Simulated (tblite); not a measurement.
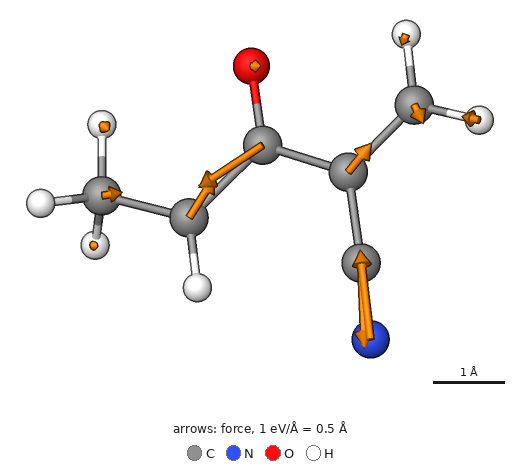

Starting geometry of C$_{6}$H$_{6}$NO (multiplicity 2) with the computed forces as orange arrows. The picture is a ball-and-stick view, seen at a tilt.

The calculation used GFN2-xTB geometry optimisation, gas phase in tblite. 

> Is this structure relaxed? If not, where do the atoms go?

It isn't relaxed: the largest force vector, on the N atom, is 2.75 eV/Å. The final displacements have little in common with the starting forces (cosine between the two patterns 0.26). The atom that moves furthest after the best rigid fit is the N atom (0.13 Å). Largest moves by element: N 0.13 Å, H 0.10 Å, C 0.09 Å, O 0.04 Å. Some distances before and after: C–C 1.488 → 1.424 Å, C–N 1.170 → 1.147 Å, C–H 1.097 → 1.076 Å, C–C 1.484 → 1.466 Å. Among the angles between lasting bonds that change: O–C–C 119.5° → 123.2°, C–C–C 122.4° → 118.9°, C–C–H 121.9° → 119.0°. The energy falls by 16.1 kJ/mol in 35 geometry steps. Cost: 0.19 s on 1 thread of Arm Neoverse V1 (shared host).
